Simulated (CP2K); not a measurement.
**CH6BNOSi (SMILES BO/C=N\[SiH3]): GFN2-xTB**

What is the energy change on altering one bond length of CH6BNOSi at GFN2-xTB? 

The calculation is run with CP2K 2026.2.

### Step 1. Starting point

CH6BNOSi: 11 atoms, total charge 0, spin state singlet. SMILES: `BO/C=N\[SiH3]`. The coordinates come from a GFN2-xTB relaxation. This is one conformer, not always the lowest.

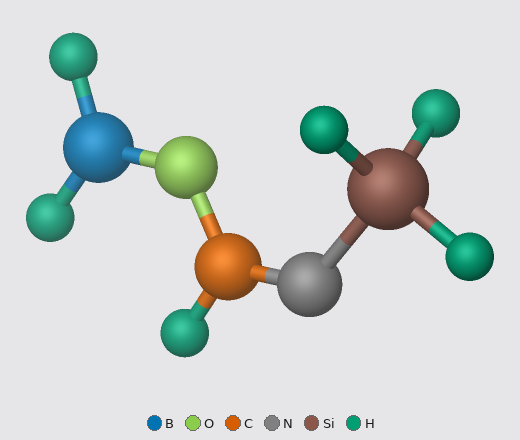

Viewed from a chosen angle; boron blue, oxygen green, carbon orange, nitrogen grey, silicon brown, hydrogen teal.

### Step 2. The energy at GFN2-xTB

mol.inp

```
&FORCE_EVAL
    METHOD QS
    &DFT
        CHARGE 0
        MULTIPLICITY 1
        &QS
            METHOD XTB
            EPS_DEFAULT 1.0E-10
            &XTB
                GFN_TYPE TBLITE
                &TBLITE
                    METHOD GFN2
                &END TBLITE
                CHECK_ATOMIC_CHARGES F
            &END XTB
        &END QS
        &POISSON
            PERIODIC NONE
            POISSON_SOLVER ANALYTIC
        &END POISSON
        &SCF
            SCF_GUESS ATOMIC
            EPS_SCF 1.0E-07
            MAX_SCF 150
            ADDED_MOS 8
            &DIAGONALIZATION
                ALGORITHM STANDARD
            &END DIAGONALIZATION
            &MIXING
                METHOD DIRECT_P_MIXING
                ALPHA 0.4
            &END MIXING
            &SMEAR ON
                METHOD FERMI_DIRAC
                ELECTRONIC_TEMPERATURE [K] 300
            &END SMEAR
        &END SCF
        &PRINT
            &MOMENTS
                PERIODIC F
                REFERENCE COM
                MAX_MOMENT 1
            &END MOMENTS
            &MO ON
                ENERGIES T
                OCCUPATION_NUMBERS T
                NDIGITS 6
                &EACH
                    QS_SCF 0
                &END EACH
                ADD_LAST NUMERIC
            &END MO
            &HIRSHFELD OFF
            &END HIRSHFELD
        &END PRINT
    &END DFT
    &SUBSYS
        &CELL
            ABC [angstrom] 18 14.5 15.1
            PERIODIC NONE
        &END CELL
        &COORD
            UNIT bohr
            B     -3.8317032     1.2835020     1.7829377
            O     -1.5497266     0.6747645     0.8867162
            C     -1.1229509    -1.0115137    -0.9917472
            N      1.0047485    -1.5694364    -1.8112080
            Si     3.8887729    -0.3609755    -0.7808726
            H     -5.6855056     0.3569315     0.9658012
            H     -3.8571011     2.7781053     3.4099919
            H     -2.8192257    -1.8905198    -1.7817661
            H      4.2897728    -0.9114149     1.8987212
            H      5.6761893    -1.7195563    -2.3847021
            H      4.0067107     2.3701323    -1.1938534
        &END COORD
        &TOPOLOGY
            &CENTER_COORDINATES
            &END CENTER_COORDINATES
        &END TOPOLOGY
    &END SUBSYS
&END FORCE_EVAL

&GLOBAL
    PROJECT_NAME mol
    RUN_TYPE ENERGY
    PRINT_LEVEL MEDIUM
&END GLOBAL
```

Command:

```bash
$ OMP_NUM_THREADS=1 cp2k.psmp -i mol.inp -o mol.out
```

The program printed:

```text
CP2K| version string:                                       CP2K version 2026.2
 CP2K| Input file name                                                   mol.inp

 GLOBAL| Basis set file name                                           BASIS_SET
 GLOBAL| Potential file name                                           POTENTIAL
 GLOBAL| Coordinate file name                                      __STD_INPUT__
 GLOBAL| Method name                                                        CP2K
 GLOBAL| Project name                                                        mol
 GLOBAL| Run type                                                         ENERGY
 GLOBAL| FFT library                                                       FFTW3
 GLOBAL| Diagonalization library                                       ScaLAPACK
 GLOBAL| Global print level                                               MEDIUM
 GLOBAL| Total number of message passing processes                             1
 GLOBAL| Number of threads for this process                                    1
 GLOBAL| CPU model name                                 Intel(R) Xeon(R) 6975P-C

 CELL| Volume [angstrom^3]:                                          3941.100000
 CELL| Vector a [angstrom]:      18.000     0.000     0.000   |a| =    18.000000
 CELL| Vector b [angstrom]:       0.000    14.500     0.000   |b| =    14.500000
 CELL| Vector c [angstrom]:       0.000     0.000    15.100   |c| =    15.100000
 CELL| Angle (b,c), alpha [degree]:                                    90.000000
 CELL| Angle (a,c), beta  [degree]:                                    90.000000
 CELL| Angle (a,b), gamma [degree]:                                    90.000000
 CELL| Numerically orthorhombic:                                             YES
 CELL| Periodicity                                                          NONE

 GENERATE|  Preliminary Number of Bonds generated:                             0
 GENERATE|  Achieved consistency in connectivity generation.

                  #####   #####        #     #   #     #       #
                 #     # #     #      #    ##### #     #   # #####  ####
                 #     # #           #       #   ###   #       #   #    #
                 #     #  #####     #        #   #  #  #   #   #   ######
                 #   # #       #   #         #   #   # #   #   #   #
                 #    #  #     #  #          #   #  #  # # #   #    #   #
                  #### #  #####  #           #   ###   ##  #   #     ###

                                   GFN2-xTB
                                 Version 0.0

 xTB| Parameter file                                             xTB1_parameters
 xTB| Basis expansion STO-NG                                                   6
 xTB| Basis expansion STO-NG for Hydrogen                                      4
 xTB| Repulsive pair potential accuracy                               0.1000E-09
 xTB| Repulsive enhancement factor                                      0.000000
 xTB| Halogen interaction potential                                            T
 xTB| Halogen interaction potential cutoff radius                         20.000
 xTB| Nonbonded interactions                                                   F
 xTB| vdW potential type:                                              DFTD3(BJ)
 xTB| D3 Dispersion: Parameter                                         dftd3.dat
 xTB| Huckel constants ks kp kd                        1.850     2.250     2.000
 xTB| Huckel constants ksp k2sh                                  2.080     2.850
 xTB| Mataga-Nishimoto exponent                                            2.000
 xTB| Repulsion potential exponent                                         1.500
 xTB| Coordination number scaling kcn(s) kcn(p) kc     0.006    -0.003    -0.005
 xTB| Electronegativity scaling                                           -0.007
 xTB| Halogen potential scaling kxr kx2                          1.300     0.440
 xTB| SCC mixer:                                                       AUTO
 xTB| tblite accuracy:                                                 1.000E+00
 xTB| tblite SCC mixer damping:                                            0.400
 xTB| tblite SCC mixer iterations:                                           250
 xTB| tblite SCC mixer memory:                                               250
 xTB| tblite SCC mixer solver:                                         GVD
 xTB| tblite SCC mixer omega0:                                         1.000E-02
 xTB| tblite SCC mixer min weight:                                     1.000E+00
 xTB| tblite SCC mixer max weight:                                     1.000E+05
 xTB| tblite SCC mixer weight factor:                                  1.000E-02

 ATOMIC KIND INFORMATION

  1. Atomic kind: B                                     Number of atoms:       1

     Orbital Basis Set                                                 B _STO-4G

       Number of orbital shell sets:                                           2
       Number of orbital shells:                                               2
       Number of primitive Cartesian functions:                                8
       Number of Cartesian basis functions:                                    4
       Number of spherical basis functions:                                    4
       Norm type:                                                              3

     AE Potential information for                                          Boron
       Gaussian exponent of the core charge distribution:               2.974420
       Electronic configuration (s p d ...):                       2   1   0   0

[... 132 lines left out ...]
 POISSON| Solver                                                        ANALYTIC
 POISSON| Periodicity                                                       NONE

 Extrapolation method: initial_guess

 Number of electrons:                                                         28
 Number of occupied orbitals:                                                 14
 Number of molecular orbitals:                                                31

 Number of orbital functions:                                                 31
 Number of independent orbital functions:                                     31

 SCF WAVEFUNCTION OPTIMIZATION

  Step     Update method      Time    Convergence         Total energy    Change
  ------------------------------------------------------------------------------
     1 TBLite/Diag 0.40E+00    0.0     1.34156517       -11.8446666049 -1.18E+01
     2 TBLite/Diag 0.40E+00    0.0     1.68592046       -12.9028788012 -1.06E+00
     3 TBLite/Diag 0.40E+00    0.0     0.92303387       -14.9367383473 -2.03E+00
     4 TBLite/Diag 0.40E+00    0.0     0.20407959       -15.1536096639 -2.17E-01
     5 TBLite/Diag 0.40E+00    0.0     0.04017727       -15.1772329913 -2.36E-02
     6 TBLite/Diag 0.40E+00    0.0     0.03017985       -15.1887398940 -1.15E-02
     7 TBLite/Diag 0.40E+00    0.0     0.05671752       -15.1999282990 -1.12E-02
     8 TBLite/Diag 0.40E+00    0.0     0.03040292       -15.2011334933 -1.21E-03
     9 TBLite/Diag 0.40E+00    0.0     0.00740533       -15.2012166995 -8.32E-05
    10 TBLite/Diag 0.40E+00    0.0     0.00244358       -15.2011906924  2.60E-05
    11 TBLite/Diag 0.40E+00    0.0     0.00593635       -15.2012363718 -4.57E-05
    12 TBLite/Diag 0.40E+00    0.0     0.00079497       -15.2012378917 -1.52E-06
    13 TBLite/Diag 0.40E+00    0.0     0.00029001       -15.2012379342 -4.25E-08
    14 TBLite/Diag 0.40E+00    0.0     0.00004918       -15.2012379528 -1.87E-08
    15 TBLite/Diag 0.40E+00    0.0     0.00008777       -15.2012379674 -1.45E-08
    16 TBLite/Diag 0.40E+00    0.0     0.00000147       -15.2012379674 -7.06E-12
    17 TBLite/Diag 0.40E+00    0.0     0.00000218       -15.2012379674 -4.31E-12
    18 TBLite/Diag 0.40E+00    0.0     0.00000059       -15.2012379674 -8.31E-13
    19 TBLite/Diag 0.40E+00    0.0     0.00000015       -15.2012379674 -6.75E-14
    20 TBLite/Diag 0.40E+00    0.0     0.00000003       -15.2012379674  7.11E-15

  *** SCF run converged in    20 steps ***

  Core Hamiltonian energy:                                    -15.42261158785122
  Repulsive potential energy:                                   0.15975893069146
  Electrostatic energy:                                         0.06792413235720
  Self-consistent dispersion energy:                           -0.00631144858980
  Non-self consistent dispersion energy:                        0.00000200602960
  Correction for halogen bonding:                               0.00000000000000
  Electronic entropic energy:                                  -0.00000000000000
  Fermi energy:                                                -0.31096561503982

  Total energy:                                               -15.20123796736276
  Total energy (extrapolated to T->0):                        -15.20123796736276

 MULLIKEN POPULATION ANALYSIS

  # Atom   Element   Kind        Atomic population                    Net charge
       1     B          1                 2.670569                      0.329431
       2     O          2                 6.272776                     -0.272776
       3     C          3                 3.783792                      0.216208
[... 7 lines of this table left out ...]
      11     H          6                 1.095490                     -0.095490
 # Total charge                          28.000000                     -0.000000

 TB_DIPOLE| Dipole type                                             non-periodic
 TB_DIPOLE| Ref. Point [Bohr]      17.53206246      13.04275744      13.46927871
 TB_DIPOLE| Moment [a.u.]          -0.09003676       0.08727338       0.10526742
 TB_DIPOLE| Moment [Debye]         -0.22885060       0.22182679       0.26756308
 TB_DIPOLE| Derivative [a.u.]       0.00000000       0.00000000       0.00000000

 MO| EIGENVALUES AND OCCUPATION NUMBERS
 MO|
 MO|  Index      Eigenvalue [a.u.]        Eigenvalue [eV]             Occupation
 MO|      1              -0.733801             -19.967732               2.000000
 MO|      2              -0.719610             -19.581580               2.000000
 MO|      3              -0.662640             -18.031353               2.000000
[... 27 lines of this table left out ...]
 MO|     31               0.692945              18.856003               0.000000
 MO| Sum:                                                              28.000000
 MO| E(Fermi):           -0.310966 a.u.         -8.461805 eV
 MO| Band gap:            0.107755 a.u.          2.932172 eV

 ENERGY| Total FORCE_EVAL ( QS ) energy [hartree]            -15.201237967362765

 MEMORY| Estimated peak process memory [MiB]                                 189

 -------------------------------------------------------------------------------
 ----                             MULTIGRID INFO                            ----
 -------------------------------------------------------------------------------
 total grid count     :          2162              cutoff [a.u.]            1.00

 -------------------------------------------------------------------------------
 -                                                                             -
 -                                T I M I N G                                  -
 -                                                                             -
 -------------------------------------------------------------------------------
 SUBROUTINE                       CALLS  ASD         SELF TIME        TOTAL TIME
                                MAXIMUM       AVERAGE  MAXIMUM  AVERAGE  MAXIMUM
 CP2K                                 1  1.0    0.003    0.003    0.042    0.042
 qs_energies                          1  2.0    0.000    0.000    0.035    0.035
 scf_env_do_scf                       1  3.0    0.000    0.000    0.031    0.031
 scf_env_do_scf_inner_loop           20  4.0    0.003    0.003    0.031    0.031
 qs_scf_new_mos                      20  5.0    0.000    0.000    0.022    0.022
 calculate_dm_sparse                 21  6.0    0.000    0.000    0.011    0.011
 cp_dbcsr_plus_fm_fm_t               21  7.0    0.000    0.000    0.011    0.011
 dbcsr_multiply_generic              21  8.0    0.000    0.000    0.008    0.008
 copy_dbcsr_to_fm                    41  6.4    0.000    0.000    0.005    0.005
 eigensolver                         21  6.0    0.000    0.000    0.005    0.005
 qs_ks_update_qs_env                 20  5.0    0.000    0.000    0.005    0.005
 dbcsr_complete_redistribute         83  8.2    0.002    0.002    0.005    0.005
 rebuild_ks_matrix                   20  6.0    0.000    0.000    0.004    0.004
 build_tblite_ks_matrix              20  7.0    0.004    0.004    0.004    0.004
 make_m2s                            42  9.0    0.000    0.000    0.004    0.004
 -------------------------------------------------------------------------------

 -------------------------------------------------------------------------------
```

Run time: 0.89 s. Hardware: 1 thread of Intel Xeon 6975P-C (Granite Rapids), shared host; peak memory 0.19 GiB.

(Part 1 of 2 ends here.)
